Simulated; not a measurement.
## Single-point calculation, with input and output: AlGa3N4

The run: single-point calculation of AlGa3N4 (8 atoms in the cell). Method and program: DFT PBE, scalar-relativistic, plane waves, PAW, spin-polarised.

The structure was made by swapping elements on the sites of another compound; it need not be a known phase. It belongs to a series of runs on one base structure; here: Tl3VS4 type (I-43m, No. 217). Figures and captions count atoms from 1; the log counts them from 0 in places.

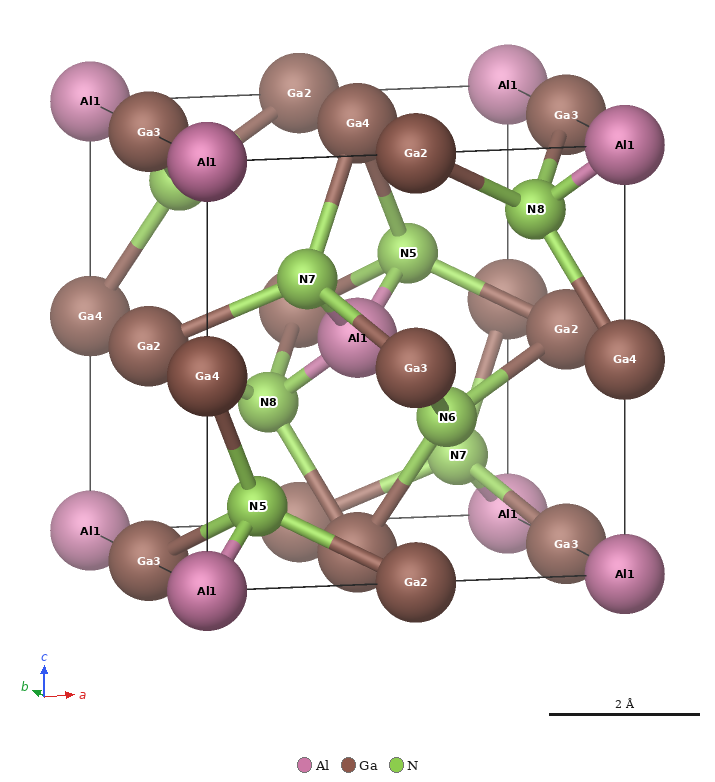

Fig. 1: The structure as given in the input (ball-and-stick view of the cell 2 times as large as that of the calculation, set on its symmetry axes, seen slightly off an axis; atoms are numbered from 1 in the order of the input). Near neighbours in the crystal (not all of them lie inside the picture): Al has 4 N at 1.67 Å; Ga has 4 N at 2.36 Å; N has 1 Al at 1.67 Å and 3 Ga at 2.36 Å.

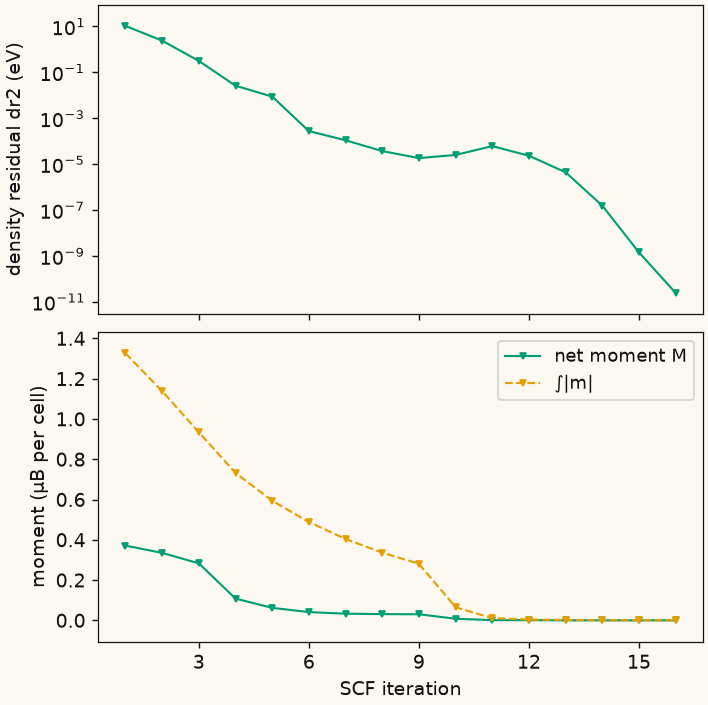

Fig. 2: Convergence of the self-consistent field: density residual dr2 and magnetic moment against the SCF iteration. The residual comes down, with one marked jump up, by a factor of about 2.5, at step 11. The net moment goes from 0.4 to 0.0 μB per cell, and ∫|m| falls to zero.

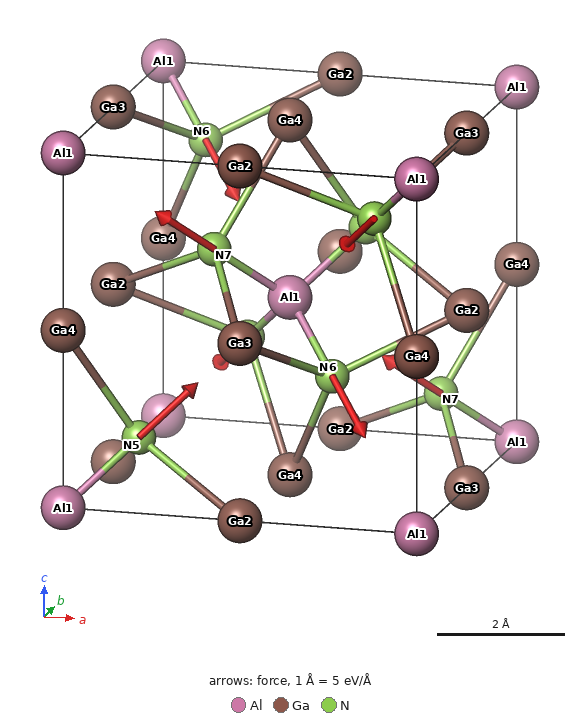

Fig. 3: Forces on the atoms as red arrows (ball-and-stick view of the cell 2 times as large as that of the calculation, set on its symmetry axes, seen slightly off an axis; atoms are numbered from 1 in the order of the input). The largest act on all 4 N atoms (6.60 eV/Å). The geometry is not a stationary point of this energy.

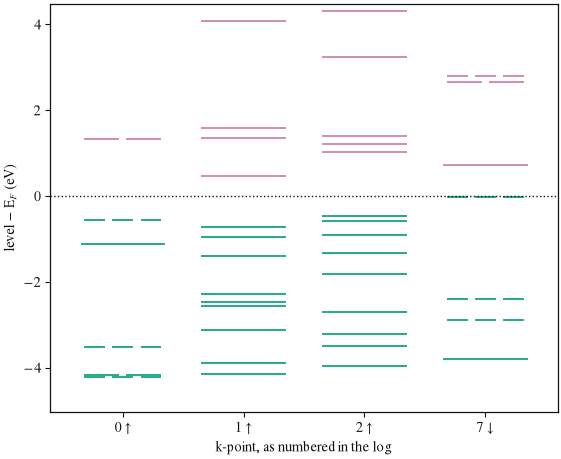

Fig. 4: Kohn–Sham levels near the Fermi level (dotted) at the few k-points that the log prints; levels within 0.02 eV of each other stand side by side. The system is metallic on the full mesh.

The input and output of the run follow.

### Input
```yaml
crystal:
  lattice:
    - [-2.8931900286, 2.8931900286, 2.8931900286]
    - [2.8931900286, -2.8931900286, 2.8931900286]
    - [2.8931900286, 2.8931900286, -2.8931900286]
  atoms:
    - { symbol: Al, position: [0.0, 0.0, 0.0] }
    - { symbol: Ga, position: [0.0, 0.5, 0.5] }
    - { symbol: Ga, position: [0.5, 0.0, 0.5] }
    - { symbol: Ga, position: [0.5, 0.5, 0.0] }
    - { symbol: "N", position: [0.334, 0.334, 0.334], spin: 1.0 }
    - { symbol: "N", position: [0.666, 0.0, 0.0], spin: 1.0 }
    - { symbol: "N", position: [0.0, 0.0, 0.666], spin: 1.0 }
    - { symbol: "N", position: [0.0, 0.666, 0.0], spin: 1.0 }
basis:
  ecutwfc: 420
kpoints:
  mp_grid: { grid: [4, 4, 4] }
hamiltonian:
  xc: pbe
scf:
  occupations: { method: gaussian, width: 0.1 }
  lower_state_search: "off"
output:
  forces: true
  stress: true
  eigenvalues: true
  populations: true
magnetization:
  spin_polarized: true
```

Command:
```bash
dft run input.yaml --threads 1 --pin off --max-ram 2560MiB --backend cpu --events-out ev --progress --plain --runs-dir out
```

### What the program printed
```
Engine: dft, x86_64-unknown-linux-gnu
Pseudopotentials: kind: paw
Pseudopotential: Al, paw, valence charge 3, recommended cutoff 420 eV (normal), Al.paw
Pseudopotential: Ga, paw, valence charge 13, recommended cutoff 420 eV (normal), Ga.paw
Pseudopotential: N, paw, valence charge 5, recommended cutoff 420 eV (normal), N.paw
Functional definition: PBE
  parameter kappa = 0.804
  parameter beta = 0.06672455060314922
  exchange = pbe_x(kappa = kappa, mu = beta*pi^2/3)
  correlation = pbe_c(beta = beta)
Crystal: 8 atoms, lattice volume = 96.870 Å³
Basis set: ecut = 420 eV, 1865 PW (Γ), exchange–correlation on 72×72×72 points (8 copies of the dense FFT grid, shifted against one another)
Bands: 41, of which v1, the nominal top of the filled ones, is band 31 counted from 1 (30 counted from 0)
Symmetry: 24 space group operations
Space group: I-43m (ITA 217), of the structure as read, at distance tolerance 4.6e-5 Å
Magnetic group: BNS 217.78 (UNI 1580), of the structure as read, at distance tolerance 4.6e-5 Å
k-points: 8 of 64 (time reversal used)
Non-local potential: Al, projectors of the file, l = 0: 2, l = 1: 2, l = 2: 1
Non-local potential: Ga, projectors of the file, l = 0: 2, l = 1: 2, l = 2: 3, l = 3: 1
Non-local potential: N, projectors of the file, l = 0: 2, l = 1: 2, l = 2: 1
PAW form: soft (Blöchl's): semilocal exchange-correlation on the pseudo side does not see the compensation charge
PAW one-centre angular grid: Al, 110 points (default); XC on 64 Gauss nodes
PAW one-centre angular grid: Ga, 590 points (default); XC on 64 Gauss nodes
PAW one-centre angular grid: N, 110 points (default); XC on 64 Gauss nodes
Initial density: superposition of atomic densities (chi_scale 0.1, normalization cell, long waves kept (reshape's long-wave potential 0.05 eV rms))
Starting moments: Σ|m| = 4 μB on 4 of 8 sites
Initial wavefunctions: pseudopotential atomic-orbital guess
Functional: x = pbe(κ = 0.804, μ = 0.2195149727645171), c = pbe(β = 0.06672455060314922)
SCF iter   1: F=—  HF=-13417.150043 eV  |F-HF|=—  |Δ(HF+E_count)|=         —  Δρ=7.93e-2 (↑4.39e-2 ↓7.93e-2)  dr2=1.04e1  dr2_m=1.25e0  M=0.371 μB ∫|m|=1.326 μB  β_m=0.30  ethr=3.10e-3  ⟨swp⟩=5.7  Hψ=2430  notcnv=0  defer=6
preconditioner: auto → Resta (q_TF=auto, 2.533 Å⁻¹)  ε∞=4.8  [insulator: Δε(μ)=0.156 eV  Ē_g=15.258 eV  σ=0.100 eV  W_gap=0.72  n_scr=18 (ndim 8)  ℏωp=29.7 eV  f_vac=0.000  D(μ)=1.23/eV (n_scr^D=0)  ε∞_Penn≈4.8]
spin=Collinear: Resta preconditioning applied to the charge; magnetization (m = ρ↑ − ρ↓) channel mixes plain (no charge-response kernel on spin).
SCF iter   2: F=—  HF=-13415.621642 eV  |F-HF|=—  |Δ(HF+E_count)|=    1.53e0  Δρ=4.60e-2 (↑3.46e-2 ↓4.60e-2)  dr2=2.37e0  dr2_m=6.92e-1  M=0.335 μB ∫|m|=1.138 μB  β_m=0.30  ethr=3.10e-3  ⟨swp⟩=2.0  Hψ=1016  notcnv=0  defer=60
SCF iter   3: F=—  HF=-13415.258494 eV  |F-HF|=—  |Δ(HF+E_count)|=   3.63e-1  Δρ=2.88e-2 (↑2.88e-2 ↓2.23e-2)  dr2=3.10e-1  dr2_m=4.16e-1  M=0.283 μB ∫|m|=0.934 μB  β_m=0.30  ethr=3.10e-3  ⟨swp⟩=2.0  Hψ=857  notcnv=0  defer=60
SCF iter   4: F=—  HF=-13415.317926 eV  |F-HF|=—  |Δ(HF+E_count)|=   5.94e-2  Δρ=1.90e-2 (↑1.72e-2 ↓1.90e-2)  dr2=2.57e-2  dr2_m=2.85e-1  M=0.108 μB ∫|m|=0.732 μB  β_m=0.30  ethr=5.01e-4  ⟨swp⟩=2.0  Hψ=1016  notcnv=0  defer=60
SCF iter   5: F=—  HF=-13415.401432 eV  |F-HF|=—  |Δ(HF+E_count)|=   8.35e-2  Δρ=1.43e-2 (↑1.43e-2 ↓1.41e-2)  dr2=8.68e-3  dr2_m=1.76e-1  M=0.062 μB ∫|m|=0.594 μB  β_m=0.30  ethr=4.14e-5  ⟨swp⟩=2.0  Hψ=1027  notcnv=0  defer=60
SCF iter   6: F=—  HF=-13415.452982 eV  |F-HF|=—  |Δ(HF+E_count)|=   5.16e-2  Δρ=1.11e-2 (↑1.09e-2 ↓1.11e-2)  dr2=2.72e-4  dr2_m=1.07e-1  M=0.041 μB ∫|m|=0.488 μB  β_m=0.30  ethr=1.40e-5  ⟨swp⟩=2.0  Hψ=1092  notcnv=0  defer=60
SCF iter   7: F=—  HF=-13415.481920 eV  |F-HF|=—  |Δ(HF+E_count)|=   2.89e-2  Δρ=8.58e-3 (↑8.41e-3 ↓8.58e-3)  dr2=1.08e-4  dr2_m=6.40e-2  M=0.033 μB ∫|m|=0.404 μB  β_m=0.30  ethr=4.39e-7  ⟨swp⟩=3.0  Hψ=1151  notcnv=0  defer=60
SCF iter   8: F=—  HF=-13415.499301 eV  |F-HF|=—  |Δ(HF+E_count)|=   1.74e-2  Δρ=6.61e-3 (↑6.61e-3 ↓6.55e-3)  dr2=3.65e-5  dr2_m=3.85e-2  M=0.031 μB ∫|m|=0.336 μB  β_m=0.30  ethr=1.75e-7  ⟨swp⟩=3.0  Hψ=1204  notcnv=0  defer=60
Mixer restart at iter 8: flushing history
spin-set hold released at iteration 8 (site moments contracting): the magnetisation degrees of freedom join the quasi-Newton model from the next iteration; the mixer history was flushed
SCF iter   9: F=—  HF=-13415.509773 eV  |F-HF|=—  |Δ(HF+E_count)|=   1.05e-2  Δρ=5.13e-3 (↑5.13e-3 ↓5.13e-3)  dr2=1.81e-5  dr2_m=2.34e-2  M=0.030 μB ∫|m|=0.281 μB  β_m=0.61  ethr=5.89e-8  ⟨swp⟩=3.0  Hψ=1248  notcnv=0  defer=60
SCF iter  10: F=—  HF=-13415.527444 eV  |F-HF|=—  |Δ(HF+E_count)|=   1.77e-2  Δρ=8.68e-4 (↑8.68e-4 ↓7.45e-4)  dr2=2.48e-5  dr2_m=5.77e-4  M=0.008 μB ∫|m|=0.065 μB  β_m=0.82  ethr=2.92e-8  ⟨swp⟩=4.0  Hψ=1708  notcnv=0  defer=60
SCF iter  11: F=—  HF=-13415.528209 eV  |F-HF|=—  |Δ(HF+E_count)|=   7.65e-4  Δρ=2.10e-4 (↑1.13e-4 ↓2.10e-4)  dr2=6.02e-5  dr2_m=1.43e-5  M=0.001 μB ∫|m|=0.011 μB  β_m=0.81  ethr=2.92e-8  ⟨swp⟩=2.9  Hψ=1301  notcnv=0  defer=60
SCF iter  12: F=—  HF=-13415.528222 eV  |F-HF|=—  |Δ(HF+E_count)|=   1.33e-5  Δρ=1.02e-4 (↑1.02e-4 ↓6.99e-5)  dr2=2.28e-5  dr2_m=2.62e-6  M=0.001 μB ∫|m|=0.004 μB  β_m=0.72  ethr=2.92e-8  ⟨swp⟩=2.1  Hψ=1112  notcnv=0  defer=60
SCF iter  13: F=—  HF=-13415.528220 eV  |F-HF|=—  |Δ(HF+E_count)|=   1.94e-6  Δρ=4.53e-5 (↑4.53e-5 ↓2.94e-5)  dr2=4.34e-6  dr2_m=4.83e-7  M=0.000 μB ∫|m|=0.002 μB  β_m=0.83  ethr=2.92e-8  ⟨swp⟩=2.5  Hψ=965  notcnv=0  defer=60
SCF iter  14: F=—  HF=-13415.528221 eV  |F-HF|=—  |Δ(HF+E_count)|=   4.41e-8  Δρ=9.65e-6 (↑7.81e-6 ↓9.65e-6)  dr2=1.52e-7  dr2_m=3.51e-8  M=0.000 μB ∫|m|=0.000 μB  β_m=0.70  ethr=7.00e-9  ⟨swp⟩=1.9  Hψ=770  notcnv=0  defer=60
iter 15 did not close the SCF: its close was put off for a magnetic moment that had not settled (scf_convergence_deferred on its scf_iter line)
SCF iter  15: F=-13415.528220 eV  HF=-13415.528220 eV  |F-HF|=2.11e-9  |Δ(HF+E_count)|=   7.51e-8  Δρ=1.59e-6 (↑1.59e-6 ↓1.59e-6)  dr2=1.40e-9  dr2_m=1.91e-9  M=0.000 μB ∫|m|=0.000 μB  β_m=0.85  ethr=1.61e-10  ⟨swp⟩=9.8  Hψ=2677  notcnv=0
SCF iter  16: F=-13415.528220 eV  HF=-13415.528220 eV  |F-HF|=1.27e-11  |Δ(HF+E_count)|=   1.27e-9  Δρ=2.63e-7 (↑2.63e-7 ↓2.62e-7)  dr2=2.40e-11  dr2_m=5.50e-11  M=0.000 μB ∫|m|=0.000 μB  ethr=2.25e-12  ⟨swp⟩=1.0  Hψ=1814  notcnv=0
WARN: the starting moments were not kept: the SCF closed with an absolute magnetisation of 1.4e-5 μB, where they sum to 4 μB in size (4 sites). That is at most 0.1 of that sum. Measured as dr2_m measures the in/out step, that magnetisation stands 2.2e-11 eV from none, at or under the dr2_threshold of 1.0e-7 eV: it is no larger than a step whose dr2_m would equal this threshold. The system may hold no moment; this SCF shows only that its start led to no more than that. To try another start: raise the starting moments (crystal.atoms[].spin, magnetization.per_species, magnetization.initial_magnetization, or on a non-collinear deck that types none of these the spinor_matrix: blocks that start its atoms; where the total moment is fixed, keep their sum and leave initial_magnetization as it is; typed ones take the place of any that the run laid by itself, positive ones on a crystal's lanthanoids without a Hubbard term where scf.initial_density.shell_occupations: [] is typed) or, if the notice of its spin-set hold's release reads "site moments contracting" or "site moments show no strong build", lengthen the hold (scf.mixing.spin_hold: { on: { confirm: 4 } }). Each may lead to a state that holds a moment. A second SCF, from the converged charge density, with the starting moments and any scf.initial_density.shell_occupations laid on it anew, would have followed, and was not run: the deck does not ask for one (magnetization.retry_lost_moments is false, the default). To let it run, set magnetization.retry_lost_moments: true and run the deck again, where that key's refused combinations let it; where memory then withholds it, that run's warning says so.
SCF 1 converged in 16 iterations: F = -13415.528220 eV  dr2 = 2.40e-11
  greatest PAW one-centre occupation: 0.996 electrons in one spin orbital (limit 2), on the Ga atom at site 3 (counted from 0), in its partial waves of l = 2
SCF converged after 16 iterations
Magnetization: 0.0000 μB (31.0000 up, 31.0000 down)
Absolute magnetization: 0.0000 μB (∫|ρ↑−ρ↓|, with the PAW one-centre terms)
Spin contamination: 0.0000 ħ² per cell (⟨S²⟩ above its minimum at these occupations)
Per-site moments (μB) at R_I (Å): [(-5.046907847580338e-8, 0.6904114840889511), (-6.555596980816815e-7, 0.9744413780494284), (-6.555596979138382e-7, 0.9744413780494284), (-6.555596981469789e-7, 0.9744413780494284), (1.2745501518532516e-6, 0.6904114840889511), (1.2745501518905452e-6, 0.6904114840889511), (1.274550151999681e-6, 0.6904114840889511), (1.2745501519176223e-6, 0.6904114840889511)]
Free energy (F): -13415.528220 eV
Harris-Foulkes:  -13415.528220 eV  (|F-HF|=1.27e-11)
Internal energy: -13415.525693 eV  (E = F + TS)
E sigma→0 (E₀):  -13415.526957 eV
Entropy (-TS):   -0.002528 eV (-0.316 meV/atom)
Fermi energy:    8.600733 eV
--- Per-component energies (eV) ---
  E_band       = -96.085311
  E_kinetic    = 881.265457
  E_local      = -6173.797373  (includes V_loc(G=0)·N_el)
  E_nonlocal   = 1483.458442
  E_hartree    = 2774.273496
  E_xc         = -479.409329
  E_vxc        = -497.964902  (∫ρ·V_xc dr)
  E_paw        = -6956.781273  (= ΣΔE_a)
  E_vpaw       = -1337.593936  (= ΣTr[D̂ρ^β])
  E_aug_tail   = 0.000211  (compensation charges beyond the density's cutoff)
  E_ewald      = -4944.535325
  E_smearing   = -0.002528  (= −TS)
  E_closure    = -0.000000  (closes the sum)
  Σ components = -13415.528220   (vs F -13415.528220, Δ=0.00e0)
--- Forces (eV/Å), atoms counted from 1 ---
  atom   1  Al    -0.00000000     0.00000000     0.00000000
  atom   2  Ga    -0.00000000     0.00000000    -0.00000000
  atom   3  Ga     0.00000000     0.00000000     0.00000000
  atom   4  Ga     0.00000000     0.00000000    -0.00000000
  atom   5  N      3.81211726     3.81211726     3.81211726
  atom   6  N      3.81211726    -3.81211726    -3.81211726
  atom   7  N     -3.81211726    -3.81211726     3.81211726
  atom   8  N     -3.81211726     3.81211726    -3.81211726
  max |Σ_I F_I| component: 8.88e-16 eV/Å
--- Stress (GPa, compression-positive) ---
        2.954937      -0.000000       0.000000
        0.000000       2.954937      -0.000000
        0.000000      -0.000000       2.954937
  P = ⅓ Tr σ = 2.9549 GPa (29.549 kbar)
--- Band table (eV; the first three rows and the last of 16) ---
  k-point 0 ↑: bands = ["-7.1375", "-6.5208", "-6.5208", "-6.5208", "-6.4972", "-6.4972", "-6.2294", "-6.2294", "-6.2294", "-6.2291", "-6.2291", "-6.2291", "-6.1888", "-6.1888", "-6.1667", "-6.1499", "-3.9727", "-3.9727", "-3.9727", "2.6999", "4.3812", "4.3812", "4.3812", "4.4179", "4.4179", "5.0708", "5.0708", "5.0708", "7.4840", "8.0373", "8.0373", "8.0373", "9.9384", "9.9384", "13.6222", "13.6222", "13.6222", "16.3605", "16.3605", "16.3605", "18.2033"]
  k-point 1 ↑: bands = ["-6.8931", "-6.5062", "-6.4858", "-6.4857", "-6.4760", "-6.4463", "-6.2756", "-6.2620", "-6.2426", "-6.2406", "-6.2373", "-6.2246", "-6.2189", "-6.2187", "-6.1837", "-6.0817", "-4.3078", "-4.1083", "-4.0002", "2.4077", "2.8091", "3.3399", "4.4465", "4.7057", "5.4713", "6.0389", "6.1181", "6.3098", "7.2102", "7.6428", "7.8679", "9.0723", "9.9422", "10.1800", "12.6863", "13.0691", "13.4629", "15.8995", "16.4429", "16.7556", "17.1675"]
  k-point 2 ↑: bands = ["-6.6264", "-6.4785", "-6.4521", "-6.4223", "-6.4138", "-6.3587", "-6.3561", "-6.3121", "-6.3005", "-6.2643", "-6.2576", "-6.2559", "-6.2512", "-6.2206", "-6.1990", "-5.8467", "-4.8587", "-4.2205", "-4.0292", "2.0552", "2.5339", "2.8974", "4.6375", "5.1123", "5.3894", "5.8887", "6.7755", "7.2676", "7.6951", "8.0058", "8.1423", "9.6273", "9.8211", "10.0089", "11.8480", "12.9159", "13.7094", "14.8903", "15.6194", "15.9798", "17.6606"]
  k-point 7 ↓: bands = ["-6.7069", "-6.5319", "-6.4022", "-6.4022", "-6.4022", "-6.3804", "-6.3804", "-6.2585", "-6.2585", "-6.2585", "-6.2457", "-6.2457", "-6.2457", "-6.1740", "-6.1740", "-5.1089", "-4.6460", "-4.6460", "-4.6460", "0.8962", "0.8962", "4.7988", "5.7010", "5.7010", "5.7010", "6.1989", "6.1989", "6.1989", "8.5691", "8.5691", "8.5691", "9.3316", "11.2648", "11.2648", "11.3883", "11.3883", "11.3883", "15.6370", "15.6370", "15.6370", "19.2779"]
--- Löwdin populations: 8 sites ---
  site symbol       q [e]    m [muB]
     0     Al      1.8651    -0.0000
     1     Ga     12.3723    -0.0000
     2     Ga     12.3723    -0.0000
     3     Ga     12.3723    -0.0000
     4      N      5.6967     0.0000
     5      N      5.6967     0.0000
     6      N      5.6967     0.0000
     7      N      5.6967     0.0000
  spilling = 0.003725 (of n_electrons = 62.000000)
```

### File populations.tsv
```
# site	symbol	l	j	q_up	q_dn
# orbitals = lowdin
# n_electrons = 62.000000
# spilling = 0.003725
0	Al	0_3S	-	0.237595	0.237595
0	Al	1_3P	-	0.694964	0.694965
1	Ga	0_4S	-	0.500370	0.500371
1	Ga	1_4P	-	0.690518	0.690519
1	Ga	2_3D	-	4.995278	4.995278
2	Ga	0_4S	-	0.500370	0.500371
2	Ga	1_4P	-	0.690518	0.690519
2	Ga	2_3D	-	4.995278	4.995278
3	Ga	0_4S	-	0.500370	0.500371
3	Ga	1_4P	-	0.690518	0.690519
3	Ga	2_3D	-	4.995278	4.995278
4	N	0_2S	-	0.791665	0.791665
4	N	1_2P	-	2.056700	2.056698
5	N	0_2S	-	0.791665	0.791665
5	N	1_2P	-	2.056700	2.056698
6	N	0_2S	-	0.791665	0.791665
6	N	1_2P	-	2.056700	2.056698
7	N	0_2S	-	0.791665	0.791665
7	N	1_2P	-	2.056700	2.056698
```

### Key numbers

| quantity | value |
| --- | --- |
| outcome | converged |
| space group (tolerance 0.01 Å) | I-43m (217) |
| electrons treated | 62 |
| free energy | −13415.5282 eV |
| Fermi energy | 8.601 eV |
| gap on the k-point mesh | none (metallic) |
| net moment of the cell | 0.00 μB |
| integrated absolute moment | 0.00 μB |
| pressure | 2.95 GPa |
| largest force (length of the vector) | 6.603 eV/Å |
| hardware | 1 thread of Intel Xeon (Granite Rapids), 64 GiB of memory available, shared host |
| wall time | 6.7 s |
| peak memory | 0.41 GiB |

### Remarks

Warnings of the run: some starting moments were not kept.
